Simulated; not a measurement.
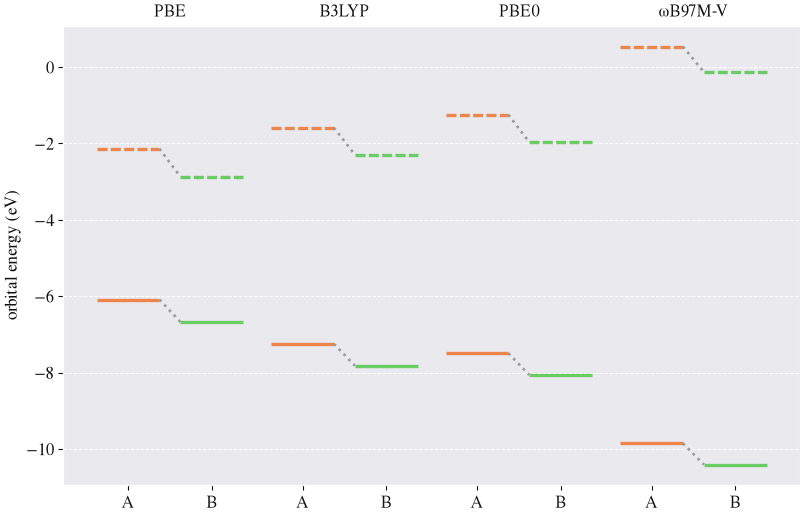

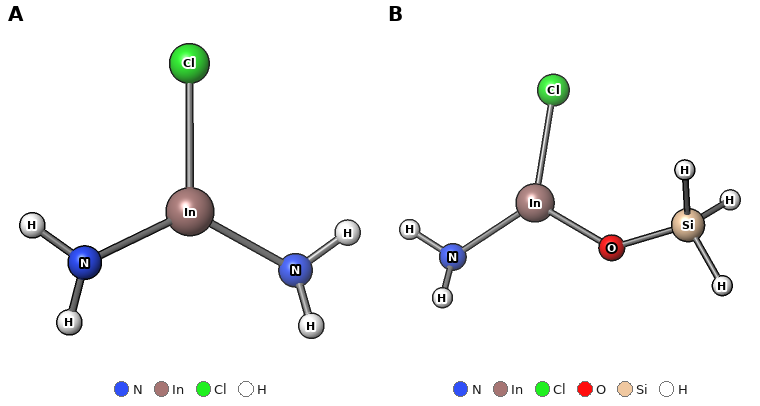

One change: A, InN₂H₄Cl (SMILES [NH2][In]([NH2])[Cl]), becomes B, InSiNH₅OCl (SMILES [NH2][In]([Cl])[O][SiH3]). NH₂ on In is replaced by SiH₃O (bound through O). HOMO (solid) and LUMO (dashed) computed in def2-TZVPP at PBE0-D4/def2-TZVP geometries, both minima by their frequencies, gas phase. Empty levels above zero depend strongly on the basis.

**What does the change do to HOMO and LUMO?**

PBE: the HOMO falls by 0.59 eV, the LUMO falls by 0.73 eV, and the separation goes from 3.95 to 3.81 eV. B3LYP: the HOMO falls by 0.57 eV, the LUMO falls by 0.71 eV, and the separation goes from 5.66 to 5.53 eV. PBE0: the HOMO falls by 0.57 eV, the LUMO falls by 0.72 eV, and the separation goes from 6.25 to 6.09 eV. ωB97M-V: the HOMO falls by 0.55 eV, the LUMO falls by 0.67 eV, and the separation goes from 10.39 to 10.28 eV.

**Do the functionals agree on the effect?**

They agree on the direction for both levels; the HOMO shift lies between −0.59 and −0.55 eV and the LUMO shift between −0.73 and −0.67 eV, while the separations themselves differ by up to 6.5 eV between functionals.

Note: core potentials past krypton; spin-orbit coupling is left out, and with In it can shift these values; one conformer of each flexible molecule.
